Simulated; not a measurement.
# An Al vacancy in corundum Al2O3, 119 atoms, charge 0, part 2 of 4

unnamed code, PAW. The steps go on from the part before.

## Step 3: HSE06 single point

The input, in.yaml:

```yaml
crystal:
  lattice:
    - [9.547862, 0.000000, 0.000000]
    - [-4.773931, 8.268691, 0.000000]
    - [0.000000, 0.000000, 13.013576]
  atoms:
    - { symbol: Al, position: [0.333244, 0.162192, 0.183634] }
    - { symbol: Al, position: [0.329371, 0.666072, 0.183682] }
    - { symbol: Al, position: [0.832928, 0.166024, 0.187017] }
    - { symbol: Al, position: [0.837191, 0.670883, 0.183819] }
    - { symbol: Al, position: [0.167185, 0.333568, 0.019163] }
    - { symbol: Al, position: [0.166321, 0.832861, 0.018481] }
    - { symbol: Al, position: [0.665292, 0.332709, 0.019144] }
    - { symbol: Al, position: [0.666075, 0.831905, 0.019258] }
    - { symbol: Al, position: [0.176466, 0.336604, 0.314221] }
    - { symbol: Al, position: [0.166371, 0.832888, 0.314696] }
    - { symbol: Al, position: [0.662982, 0.338696, 0.314230] }
    - { symbol: Al, position: [0.659855, 0.822498, 0.314366] }
    - { symbol: Al, position: [0.165971, 0.332776, 0.519969] }
    - { symbol: Al, position: [0.166363, 0.832799, 0.518894] }
    - { symbol: Al, position: [0.666801, 0.333038, 0.520361] }
    - { symbol: Al, position: [0.666723, 0.833043, 0.519956] }
    - { symbol: Al, position: [0.999544, 0.000120, 0.351382] }
    - { symbol: Al, position: [0.999038, 0.498722, 0.351449] }
    - { symbol: Al, position: [0.500277, 0.999182, 0.351157] }
    - { symbol: Al, position: [0.999366, 0.000595, 0.148109] }
    - { symbol: Al, position: [0.998896, 0.498200, 0.148308] }
    - { symbol: Al, position: [0.500957, 0.999782, 0.147978] }
    - { symbol: Al, position: [0.499386, 0.499284, 0.157640] }
    - { symbol: Al, position: [0.000718, 0.000157, 0.648954] }
    - { symbol: Al, position: [0.999177, 0.499987, 0.648936] }
    - { symbol: Al, position: [0.499365, 0.998550, 0.648867] }
    - { symbol: Al, position: [0.499683, 0.499539, 0.647306] }
    - { symbol: Al, position: [0.999939, 0.999752, 0.852724] }
    - { symbol: Al, position: [0.999442, 0.499579, 0.852712] }
    - { symbol: Al, position: [0.499574, 0.999222, 0.852650] }
    - { symbol: Al, position: [0.499688, 0.499537, 0.851998] }
    - { symbol: Al, position: [0.334006, 0.166025, 0.685771] }
    - { symbol: Al, position: [0.331869, 0.665180, 0.685734] }
    - { symbol: Al, position: [0.833008, 0.166095, 0.687025] }
    - { symbol: Al, position: [0.833169, 0.667394, 0.685716] }
    - { symbol: Al, position: [0.330600, 0.164274, 0.481177] }
    - { symbol: Al, position: [0.333844, 0.668458, 0.481095] }
    - { symbol: Al, position: [0.833136, 0.166070, 0.483701] }
    - { symbol: Al, position: [0.834682, 0.665722, 0.480990] }
    - { symbol: Al, position: [0.333834, 0.167205, 0.980844] }
    - { symbol: Al, position: [0.333109, 0.665396, 0.980858] }
    - { symbol: Al, position: [0.832971, 0.166183, 0.982037] }
    - { symbol: Al, position: [0.831900, 0.666160, 0.980882] }
    - { symbol: Al, position: [0.166451, 0.332838, 0.814960] }
    - { symbol: Al, position: [0.166329, 0.832909, 0.814932] }
    - { symbol: Al, position: [0.666247, 0.332936, 0.814951] }
    - { symbol: Al, position: [0.666223, 0.832711, 0.815000] }
    - { symbol: O, position: [0.152178, 0.998292, 0.249410] }
    - { symbol: O, position: [0.151647, 0.498847, 0.249666] }
    - { symbol: O, position: [0.652382, 0.998171, 0.250387] }
    - { symbol: O, position: [0.661914, 0.499247, 0.241133], spin: 0.167 }
    - { symbol: O, position: [0.333482, 0.012652, 0.082761] }
    - { symbol: O, position: [0.332830, 0.512904, 0.083184] }
    - { symbol: O, position: [0.832496, 0.013282, 0.083529] }
    - { symbol: O, position: [0.834745, 0.513558, 0.081566] }
    - { symbol: O, position: [0.000945, 0.153634, 0.250436] }
    - { symbol: O, position: [0.000883, 0.653237, 0.249432] }
    - { symbol: O, position: [0.500455, 0.152029, 0.249640] }
    - { symbol: O, position: [0.499124, 0.660636, 0.241859], spin: 0.167 }
    - { symbol: O, position: [0.338208, 0.337328, 0.241737], spin: 0.167 }
    - { symbol: O, position: [0.345869, 0.846943, 0.249307] }
    - { symbol: O, position: [0.845819, 0.346692, 0.250444] }
    - { symbol: O, position: [0.847166, 0.847822, 0.249797] }
    - { symbol: O, position: [0.178477, 0.164079, 0.081294] }
    - { symbol: O, position: [0.178884, 0.665655, 0.082789] }
    - { symbol: O, position: [0.680542, 0.166614, 0.083436] }
    - { symbol: O, position: [0.679945, 0.666373, 0.083366] }
    - { symbol: O, position: [0.180502, 0.013340, 0.583749] }
    - { symbol: O, position: [0.178919, 0.512761, 0.585659] }
    - { symbol: O, position: [0.680334, 0.013132, 0.584265] }
    - { symbol: O, position: [0.680017, 0.514267, 0.582435] }
    - { symbol: O, position: [0.166299, 0.179710, 0.416659] }
    - { symbol: O, position: [0.165012, 0.679883, 0.417077] }
    - { symbol: O, position: [0.666666, 0.178318, 0.416758] }
    - { symbol: O, position: [0.683982, 0.699258, 0.417786], spin: 0.167 }
    - { symbol: O, position: [0.010926, 0.332372, 0.417097] }
    - { symbol: O, position: [0.015030, 0.834237, 0.417074] }
    - { symbol: O, position: [0.515634, 0.315078, 0.417816], spin: 0.167 }
    - { symbol: O, position: [0.513253, 0.832862, 0.416616] }
    - { symbol: O, position: [0.013395, 0.180053, 0.916737] }
    - { symbol: O, position: [0.012902, 0.680023, 0.916779] }
    - { symbol: O, position: [0.513399, 0.179912, 0.916460] }
    - { symbol: O, position: [0.513366, 0.679842, 0.916215] }
    - { symbol: O, position: [0.999345, 0.346565, 0.750782] }
    - { symbol: O, position: [0.000103, 0.846961, 0.750729] }
    - { symbol: O, position: [0.500073, 0.346941, 0.749797] }
    - { symbol: O, position: [0.499504, 0.845937, 0.749889] }
    - { symbol: O, position: [0.486067, 0.319101, 0.083088] }
    - { symbol: O, position: [0.485199, 0.820566, 0.081127] }
    - { symbol: O, position: [0.985940, 0.318695, 0.083506] }
    - { symbol: O, position: [0.986468, 0.820226, 0.082812] }
    - { symbol: O, position: [0.486553, 0.165511, 0.585599] }
    - { symbol: O, position: [0.485067, 0.665084, 0.582331] }
    - { symbol: O, position: [0.986115, 0.166525, 0.584360] }
    - { symbol: O, position: [0.985873, 0.666443, 0.583753] }
    - { symbol: O, position: [0.334157, 0.319233, 0.582259] }
    - { symbol: O, position: [0.332775, 0.818725, 0.583738] }
    - { symbol: O, position: [0.832720, 0.318885, 0.584383] }
    - { symbol: O, position: [0.833918, 0.820458, 0.585668] }
    - { symbol: O, position: [0.299743, 0.483713, 0.417640], spin: 0.167 }
    - { symbol: O, position: [0.319443, 0.984188, 0.417080] }
    - { symbol: O, position: [0.819436, 0.485837, 0.416640] }
    - { symbol: O, position: [0.820785, 0.987954, 0.416808] }
    - { symbol: O, position: [0.319284, 0.332908, 0.916188] }
    - { symbol: O, position: [0.318859, 0.832211, 0.916542] }
    - { symbol: O, position: [0.819129, 0.332850, 0.916815] }
    - { symbol: O, position: [0.819164, 0.832911, 0.916610] }
    - { symbol: O, position: [0.346733, 0.999053, 0.750579] }
    - { symbol: O, position: [0.346682, 0.499099, 0.749752] }
    - { symbol: O, position: [0.847058, 0.999820, 0.750792] }
    - { symbol: O, position: [0.846279, 0.499703, 0.749893] }
    - { symbol: O, position: [0.153235, 0.152850, 0.749913] }
    - { symbol: O, position: [0.152176, 0.652552, 0.750642] }
    - { symbol: O, position: [0.652657, 0.152171, 0.750730] }
    - { symbol: O, position: [0.652272, 0.652544, 0.749802] }
    - { symbol: O, position: [0.166320, 0.485754, 0.916498] }
    - { symbol: O, position: [0.166913, 0.986066, 0.916615] }
    - { symbol: O, position: [0.666280, 0.485799, 0.916265] }
    - { symbol: O, position: [0.666373, 0.985788, 0.916695] }
  symmetry: { detect: false }
kpoints:
  mp_grid: { grid: [1, 1, 1], shift: [0.25, 0.25, 0.25] }
hamiltonian:
  xc: hse06
magnetization:
  spin_polarized: true
scf:
  occupations: { method: fermi_dirac, width: 0.01 }
output:
  forces: true
  eigenvalues: true
  populations: true
  eigenstates: { kpoints: [[0.25, 0.25, 0.25]], e_range: [-6.0, 6.0], localisation: true }
```

Started as:

```console
$ dft run in.yaml --threads 4 --pin off --max-ram 42750MiB --runs-dir r --events-out ev --progress --plain --backend cuda --devices 0, --max-vram 37GiB
```

The program printed:

```text
Pseudopotentials: kind: paw
Functional definition: HSE06
  parameter a = 0.25
  parameter omega = 0.11/bohr
  exchange = pbe_x - a*pbe_x_sr(omega) + a*exact_x_sr(omega)
  correlation = pbe_c
Crystal: 119 atoms, lattice volume = 1027.400 Å³
Basis set: ecut = 420 eV, 20023 PW (Γ), exchange–correlation on 128×128×180 points (8 copies of the dense FFT grid, shifted against one another)
Bands: 407, of which v1, the nominal top of the filled ones, is band 287 counted from 1 (286 counted from 0)
Symmetry: 1 space group operations
k-points: 1
Non-local potential: Al, projectors of the file, l = 0: 2, l = 1: 2, l = 2: 1
Non-local potential: O, projectors of the file, l = 0: 2, l = 1: 2, l = 2: 1
PAW form: soft (Blöchl's): semilocal exchange-correlation on the pseudo side does not see the compensation charge
PAW frozen core: Al, regenerated for the run's functional, and the local potential with it (the file was generated under x = pbe(κ = 0.804, μ = 0.2195149727645171), c = pbe(β = 0.06672455060314922))
PAW frozen core: O, regenerated for the run's functional, and the local potential with it (the file was generated under x = pbe(κ = 0.804, μ = 0.2195149727645171), c = pbe(β = 0.06672455060314922))
PAW one-centre angular grid: Al, 110 points (default); XC on 64 Gauss nodes
PAW one-centre angular grid: O, 110 points (default); XC on 96 Gauss nodes
Initial density: superposition of atomic densities (chi_scale 0.1, normalization cell, long waves kept (reshape's long-wave potential 0.25 eV rms))
Starting moments: Σ|m| = 1.002 μB on 6 of 119 sites
Initial wavefunctions: pseudopotential atomic-orbital guess
Functional: x = pbe(κ = 0.804, μ = 0.2195149727645171), c = pbe(β = 0.06672455060314922), warm-up for x = pbe(κ = 0.804, μ = 0.2195149727645171) + 0.25 (exact − pbe) at short range (hse, ω = 0.20786987370883472 Å⁻¹), c = pbe(β = 0.06672455060314922); HSE06 as pw.x's `hse` composes it (authors' and Libxc's form: `xc: wpbeh`)
iter 1 solved again at ethr=2.90e-2 eV; its pass at ethr=1.00e-1 eV (dr2=1.66e2 eV) is discarded
SCF iter   1: F=—  HF=-66330.235370 eV  |F-HF|=—  |Δ(HF+E_count)|=         —  Δρ=6.54e-2 (↑6.41e-2 ↓6.54e-2)  dr2=1.65e2  dr2_m=2.88e-1  M=1.007 μB ∫|m|=1.105 μB  β_m=0.30  ethr=2.90e-2  ⟨swp⟩=4.0  Hψ=4586  notcnv=0
preconditioner: auto → none  [insulator: Δε(μ)=0.112 eV  Ē_g=18.404 eV  σ=0.010 eV  W_gap=0.99  n_scr=250 (ndim 8)  ℏωp=27.7 eV  f_vac=0.000  D(μ)=0.76/eV (n_scr^D=0)]
[... 6 lines of SCF cycles left out ...]
SCF iter   8: F=—  HF=-66286.818286 eV  |F-HF|=—  |Δ(HF+E_count)|=   4.07e-1  Δρ=1.77e-2 (↑1.64e-2 ↓1.77e-2)  dr2=1.79e1  dr2_m=1.41e-1  M=1.000 μB ∫|m|=1.167 μB  β_m=0.30  ethr=2.79e-3  ⟨swp⟩=4.0  Hψ=1644  notcnv=0
SCF iter   9: F=—  HF=-66285.690230 eV  |F-HF|=—  |Δ(HF+E_count)|=    1.13e0  Δρ=1.52e-2 (↑7.63e-3 ↓1.52e-2)  dr2=5.68e0  dr2_m=5.29e-1  M=2.753 μB ∫|m|=2.782 μB  β_m=1.00  ethr=2.79e-3  ⟨swp⟩=3.0  Hψ=1696  notcnv=0
[... 6 lines left out ...]
spin-set hold released at iteration 14 (site moments contracting): the magnetisation degrees of freedom join the quasi-Newton model from the next iteration; the mixer history was flushed
[... 5 lines left out ...]
Initial density: handed on by an earlier stage of this run
Starting moments: Σ|m| = 1.002 μB on 6 of 119 sites; this step starts from the density that it was given
Initial wavefunctions: those handed on with the density
Functional: x = pbe(κ = 0.804, μ = 0.2195149727645171) + 0.25 (exact − pbe) at short range (hse, ω = 0.20786987370883472 Å⁻¹), c = pbe(β = 0.06672455060314922); HSE06 as pw.x's `hse` composes it (authors' and Libxc's form: `xc: wpbeh`)
Exchange kernel: α = 0.2500, screened, ω = 0.2079 Å⁻¹, Wigner–Seitz truncation, v(0) = 896.8962 eV·Å³, q-mesh 1×1×1, nearest image of the exchange supercell L = 9.55 Å, pair-density grid 48×48×64, without the augmentation charges, whose exchange is taken in its separable form (sized by the pseudopotential files, 60×60×90 at the most)
Frozen-core exchange: fock
[... 1 line left out ...]
[... from here the SCF cycle lines were not kept, up to the last twenty ...]
preconditioner: auto → none  [insulator: Δε(μ)=0.571 eV  Ē_g=20.010 eV  σ=0.010 eV  W_gap=1.00  n_scr=250 (ndim 8)  ℏωp=27.7 eV  f_vac=0.002  D(μ)=0.00/eV (n_scr^D=0)]
hybrid outer 1: dexx = +2.264e-1 eV, tail = 1.78e-1 eV
preconditioner: auto → none  [insulator: Δε(μ)=0.585 eV  Ē_g=20.009 eV  σ=0.010 eV  W_gap=1.00  n_scr=250 (ndim 8)  ℏωp=27.7 eV  f_vac=0.002  D(μ)=0.00/eV (n_scr^D=0)]
hybrid outer 2: dexx = +1.503e-2 eV, tail = 3.91e-2 eV, magnetization grown 1.0532 times (not accepted), Δε = 6.97e-2 eV (about 5.43e-2 eV left of the loop's levels), ΔF = 1.89e-1 eV/Å (tail 5.47e-1)
preconditioner: auto → none  [insulator: Δε(μ)=0.588 eV  Ē_g=20.007 eV  σ=0.010 eV  W_gap=1.00  n_scr=250 (ndim 8)  ℏωp=27.7 eV  f_vac=0.002  D(μ)=0.00/eV (n_scr^D=0)]
hybrid outer 3: dexx = +1.002e-2 eV, tail = 4.88e-2 eV, Δε = 7.32e-2 eV (about 3.23e-2 eV left of the loop's levels), ΔF = 1.91e-1 eV/Å (tail 8.51e-1)
preconditioner: auto → none  [insulator: Δε(μ)=0.585 eV  Ē_g=20.005 eV  σ=0.010 eV  W_gap=1.00  n_scr=250 (ndim 8)  ℏωp=27.7 eV  f_vac=0.002  D(μ)=0.00/eV (n_scr^D=0)]
[... 1 line left out ...]
hybrid outer 4: dexx = +8.166e-3 eV, tail = 1.09e-3 eV, Δε = 7.46e-2 eV (about 7.39e-2 eV left of the loop's levels), ΔF = 1.91e-1 eV/Å (tail 1.89e-1)
preconditioner: auto → none  [insulator: Δε(μ)=0.577 eV  Ē_g=20.004 eV  σ=0.010 eV  W_gap=1.00  n_scr=250 (ndim 8)  ℏωp=27.7 eV  f_vac=0.002  D(μ)=0.00/eV (n_scr^D=0)]
[... 4 lines left out ...]
SCF iter  10: F=—  HF=-66300.127798 eV  |F-HF|=—  |Δ(HF+E_count)|=   2.60e-9  Δρ=5.18e-7 (↑1.14e-7 ↓5.18e-7)  dr2=6.03e-9  dr2_m=7.82e-10  M=3.000 μB ∫|m|=3.393 μB  β_m=0.63  ethr=2.07e-12 (applied; sched 1.15e-12)  ⟨swp⟩=5.0  Hψ=1467  notcnv=0  defer=17
SCF iter  11: F=—  HF=-66300.127798 eV  |F-HF|=—  |Δ(HF+E_count)|=  7.57e-10  Δρ=5.09e-7 (↑7.04e-8 ↓5.09e-7)  dr2=6.57e-9  dr2_m=6.09e-10  M=3.000 μB ∫|m|=3.393 μB  β_m=0.58  ethr=2.05e-12 (applied; sched 1.00e-12)  ⟨swp⟩=9.5  Hψ=1440  notcnv=0
SCF iter  12: F=—  HF=-66300.127798 eV  |F-HF|=—  |Δ(HF+E_count)|=  9.31e-10  Δρ=3.42e-7 (↑4.26e-8 ↓3.42e-7)  dr2=3.00e-9  dr2_m=2.92e-10  M=3.000 μB ∫|m|=3.393 μB  β_m=0.75  ethr=2.05e-12 (applied; sched 1.00e-12)  ⟨swp⟩=8.5  Hψ=1412  notcnv=0
SCF iter  13: F=—  HF=-66300.127798 eV  |F-HF|=—  |Δ(HF+E_count)|=  7.57e-10  Δρ=2.19e-7 (↑4.38e-8 ↓2.19e-7)  dr2=1.14e-9  dr2_m=1.13e-10  M=3.000 μB ∫|m|=3.393 μB  β_m=0.86  ethr=2.09e-12 (applied; sched 1.00e-12)  ⟨swp⟩=10.0  Hψ=1437  notcnv=0
SCF iter  14: F=—  HF=-66300.127798 eV  |F-HF|=—  |Δ(HF+E_count)|=  1.75e-10  Δρ=2.71e-7 (↑6.23e-8 ↓2.71e-7)  dr2=2.21e-9  dr2_m=1.39e-10  M=3.000 μB ∫|m|=3.393 μB  β_m=0.61  ethr=2.09e-12 (applied; sched 1.00e-12)  ⟨swp⟩=10.0  Hψ=1430  notcnv=0
SCF iter  15: F=—  HF=-66300.127798 eV  |F-HF|=—  |Δ(HF+E_count)|=  1.46e-11  Δρ=2.13e-7 (↑2.60e-8 ↓2.13e-7)  dr2=9.87e-10  dr2_m=1.14e-10  M=3.000 μB ∫|m|=3.393 μB  β_m=0.48  ethr=2.09e-12 (applied; sched 1.00e-12)  ⟨swp⟩=10.0  Hψ=1438  notcnv=0
SCF iter  16: F=-66300.127798 eV  HF=-66300.127798 eV  |F-HF|=4.37e-11  |Δ(HF+E_count)|=  2.33e-10  Δρ=6.04e-8 (↑1.42e-8 ↓6.04e-8)  dr2=7.86e-11  dr2_m=9.43e-12  M=3.000 μB ∫|m|=3.393 μB  ethr=2.06e-12 (applied; sched 1.00e-12)  ⟨swp⟩=10.0  Hψ=1423  notcnv=0
SCF 6 converged in 16 iterations: F = -66300.127798 eV  dr2 = 7.86e-11
  Residual-converged pass: ⟨swp⟩=2.5  Hψ=1391  notcnv=0  max |occ|·‖R‖ = 2.6e-7 eV (tolerance 2.7e-7 eV)  dr2=7.44e-11  dr2_m=1.04e-11  dr2_onsite=2.70e-12  max |Δocc| = 4.9e-23
hybrid outer 5: dexx = +7.143e-7 eV, tail = 9.48e-10 eV, magnetization grown 1.0488 times (not accepted), Δε = 7.83e-4 eV (about 2.98e-5 eV left of the loop's levels), ΔF = 2.32e-3 eV/Å (tail 1.47e-4)
[... 3 lines left out ...]
SCF 7 converged in 3 iterations: F = -66300.127798 eV  dr2 = 2.11e-11
  Residual-converged pass: ⟨swp⟩=2.0  Hψ=1267  notcnv=0  max |occ|·‖R‖ = 1.8e-7 eV (tolerance 2.7e-7 eV)  dr2=2.17e-11  dr2_m=1.86e-11  dr2_onsite=3.06e-12  max |Δocc| = 2.7e-26
hybrid outer 6: dexx = +3.493e-11 eV, tail = 1.47e-10 eV, Δε = 4.91e-6 eV (about 6.44e-6 eV left of the loop's levels), ΔF = 1.06e-5 eV/Å (tail 5.14e-5)
NSCF: frozen V_eff on 1 k-points
this state was not tested for a lower state beside it, because the functional holds exact exchange (a hybrid, or Hartree-Fock), whose exchange loop this test does not read (fock_operator); the stability check (scf.self_checks: high) cannot read this state: a pseudopotential is PAW: the check reads norm-conserving sets alone
hybrid SCF converged: 6 outer / 85 inner (+36 warm-up), last move |dexx| = 3.49e-11 eV, tail = 1.47e-10 eV
Magnetization: 3.0000 μB (288.0000 up, 285.0000 down)
Absolute magnetization: 3.3966 μB (∫|ρ↑−ρ↓|, with the PAW one-centre terms)
Spin contamination: 0.0205 ħ² per cell (⟨S²⟩ above its minimum at these occupations)
Per-site moments (μB) at R_I (Å): [(-0.0008912145675119749, 0.7483083109460921), (-0.0008569100088277241, 0.7478574129673544), (-5.720543832778294e-6, 0.7670104298040666), (-0.001152899737851965, 0.749344498748717), (-0.00010092911039623898, 0.7627650584652643), (-9.858460774595985e-6, 0.7666367697051544), (-0.0001365340812862414, 0.7623177838107378), (-0.00011006291462585707, 0.7629308012452127), [...]
Free energy (F): -66300.127798 eV
Harris-Foulkes:  -66300.127798 eV  (|F-HF|=2.91e-11)
Internal energy: -66300.127798 eV  (E = F + TS)
E sigma→0 (E₀):  -66300.127798 eV
Fermi energy:    7.245176 eV
--- Per-component energies (eV) ---
  E_band       = -392.167021
  E_kinetic    = 14228.639197
  E_local      = -24107.847463  (includes V_loc(G=0)·N_el)
  E_nonlocal   = 3789.259414
  E_hartree    = 8946.918544
  E_xc         = -5893.627433
  E_vxc        = -6653.279657  (∫ρ·V_xc dr)
  E_exx        = -1627.146056  (= α·E_x^exact, valence–valence)
  E_paw        = -33203.373064  (= ΣΔE_a)
  E_vpaw       = -2288.663712  (= ΣTr[D̂ρ^β])
  E_aug_tail   = 0.180237  (compensation charges beyond the density's cutoff)
  E_ewald      = -28429.103802
  E_core_change = -4.027370  (= ΣΔE_core)
  E_smearing   = -0.000000  (= −TS)
  E_closure    = 0.000000  (closes the sum)
  Σ components = -66300.127798   (vs F -66300.127798, Δ=-1.46e-11)
--- Forces (eV/Å), atoms counted from 1 ---
  atom   1  Al    -0.21733092     0.15884865    -0.20867230
  atom   2  Al     0.30345949     0.07443546    -0.22337092
[... 6 atoms left out ...]
  atom   9  Al    -0.02226922    -0.48821900    -0.94362282
[... 1 atom left out ...]
  atom  11  Al     0.48893225     0.05485974    -0.74873838
  atom  12  Al    -0.39678053     0.20365492    -0.85845407
  atom  13  Al    -0.23919208    -0.54893170     0.50472881
[... 1 atom left out ...]
  atom  15  Al     0.56071130     0.02934285     0.46388757
[... 7 atoms left out ...]
  atom  23  Al    -0.20438529     0.05305252     0.03597930
[... 12 atoms left out ...]
  atom  36  Al    -0.41070110    -0.63136578     0.38176480
  atom  37  Al    -0.33327703     0.73034830     0.39492705
[... 1 atom left out ...]
  atom  39  Al     0.67552097    -0.01320360     0.35944913
[... 11 atoms left out ...]
  atom  51  O      0.04875921    -0.00780616     0.36874324
[... 7 atoms left out ...]
  atom  59  O      0.00788976     0.04396721     0.32483526
  atom  60  O     -0.02732858    -0.04155206     0.34239294
[... 14 atoms left out ...]
  atom  75  O      0.05892422    -0.05983557    -0.09429924
[... 2 atoms left out ...]
  atom  78  O      0.00421864     0.00756437    -0.10862177
[... 21 atoms left out ...]
  atom 100  O     -0.03112761     0.00623764    -0.07957276
[... 19 atoms left out ...]
  max |Σ_I F_I| component: 3.10e-5 eV/Å
--- Band table (eV) ---
[... 2 lines left out ...]
--- Löwdin populations: 119 sites ---
  site symbol       q [e]    m [muB]
     0     Al      1.6649    -0.0072
     1     Al      1.6648    -0.0066
[... 6 atoms left out ...]
     8     Al      1.6481    -0.0201
[... 2 atoms left out ...]
    11     Al      1.6497    -0.0188
[... 10 atoms left out ...]
    22     Al      1.6653    -0.0153
[... 27 atoms left out ...]
    50      O      6.7202     0.3027
[... 7 atoms left out ...]
    58      O      6.7701     0.2074
    59      O      6.7591     0.2296
[... 14 atoms left out ...]
    74      O      6.5787     0.5767
[... 2 atoms left out ...]
    77      O      6.5512     0.6226
[... 21 atoms left out ...]
    99      O      6.5501     0.6224
[... 19 atoms left out ...]
  spilling = 0.008205 (of n_electrons = 573.000000)
```

Wall time 2.4 min (1 × NVIDIA H100 80GB HBM3 with 4 threads of AMD EPYC 7R13, shared host); peak host memory 3.6 GiB.

At the single k point (¼, ¼, ¼) the filled levels end at 6.957 eV and the empty ones begin at 7.533 eV, a spacing of 0.58 eV.

The states next to the gap (eigenstates.tsv), from the top filled level:

| level (eV) | spin | filling | atoms sharing it | main element | its share | largest atom |
| --- | --- | --- | --- | --- | --- | --- |
| -0.48 | down | 1.00 | 17.3 | O | 0.95 | O78 (0.10) |
| -0.04 | down | 1.00 | 6.5 | O | 0.95 | O59 (0.31) |
| 0.00 | down | 1.00 | 7.5 | O | 0.95 | O51 (0.28) |
| 0.58 | down | 0.00 | 10.4 | O | 0.95 | O51 (0.17) |
| 0.69 | down | 0.00 | 6.0 | O | 0.95 | O75 (0.29) |
| 0.85 | down | 0.00 | 5.8 | O | 0.96 | O78 (0.34) |

On these atoms HSE06 leaves forces up to 1.06 eV/Å (on Al9), as they were relaxed at another level of theory (and may have been on other k points).

Where the spin sits (Löwdin, μB): O78 +0.62, O100 +0.62, O75 +0.58, O51 +0.30, O60 +0.23, O59 +0.21.

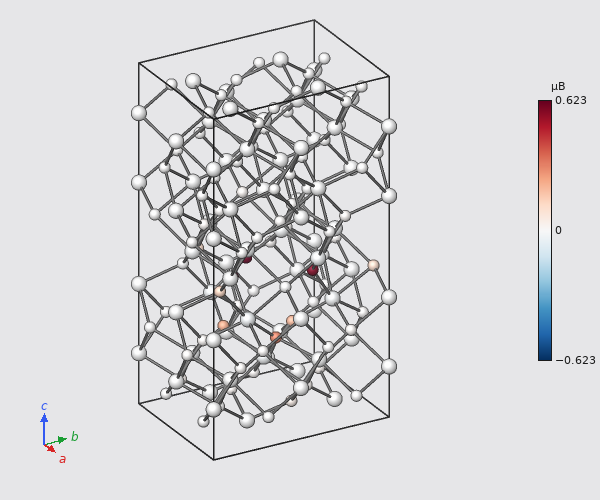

The cell with each atom coloured by its Löwdin moment.

[end of part 2 of 4]
